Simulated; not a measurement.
# Depolarisation of Li on Pd(111): the Topping model put to the test

In Topping's model the dipole per adsorbate falls as μ = μ₀/(1 + 9αn^(3/2)), with n the density and α a polarisability, so 1/μ is a straight line in n^(3/2).

Set-up. Plane waves with PAW datasets (the program's set soft_2), PBE; 4 layers at the tabulated experimental lattice constant with the lower two held, adsorbates relaxed from the fcc site, dipole correction. μ is the change of the cell's dipole per adsorbate, positive end outwards.

| run | n^(3/2) (nm⁻³) | 1/μ (1/D) |
| --- | --- | --- |
| 0.111 ML | 2.21 | 0.409 |
| 0.25 ML | 7.45 | ? |
| 1 ML | 59.62 | 3.307 |

**Question.** What value belongs in the row marked “?”, and how far can the other rows tell?

Two rows fix a line: slope = (3.307 − 0.409) / (59.62 − 2.21) = 0.05048, intercept 0.29741. The intercept gives μ₀ = 1/0.2974 = 3.36 D, and slope over intercept 9α = 0.170 nm³, or α = 19 Å³, an effective value that holds the metal's image. At 7.45 it gives 0.05048 × 7.45 + 0.29741 = 0.673 1/D. Rounding of the rows alone allows about ±0.001 1/D there; two rows can't show whether the line holds.

The run itself gives 0.525 1/D: a miss of −0.148 1/D, or 28.2 % of the value. In dipoles that is 1.49 D predicted against 1.90 D found. A miss this large means that the model doesn't hold over this range, and μ₀ and α above are fit values without physical meaning.

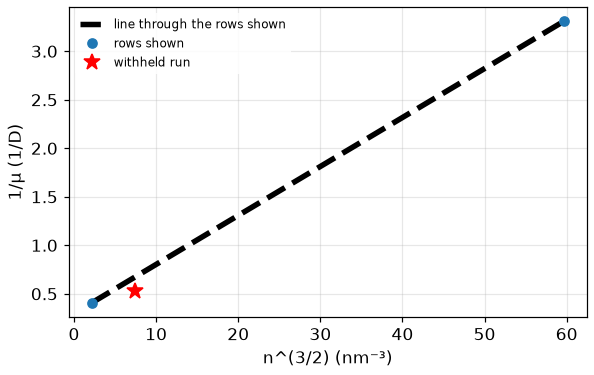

The fit and the withheld run.

Caveats: Heights and bonding change with coverage, which the model leaves out; its factor is about 9 for square and hexagonal arrays and differs for rectangular ones and rows; and slabs this thin add errors of their own. Other coverages were run too and are left out of this fit, which takes cells with one adsorbate each. The test is put only to electropositive adsorbates whose dipole falls by a fifth or more between the two rows shown.

Measured cost of this study's runs, whether or not they are used above (PBE, cutoff 420 eV), all on 4 threads of Arm Neoverse V1, shared host:

| run | formula | atoms | k-mesh | wall time |
| --- | --- | --- | --- | --- |
| relaxation of atoms | Pd | 4 | 12×12×1 | 14 s |
| relaxation of atoms | LiPd36 | 37 | 4×4×1 | 9 min |
| relaxation of atoms and DOS | LiPd16 | 17 | 6×6×1 | 2.3 min |
| relaxation of atoms and DOS | LiPd8 | 18 | 6×6×1 | 6.5 min |
| relaxation of atoms | LiPd4 | 5 | 12×12×1 | 17 s |
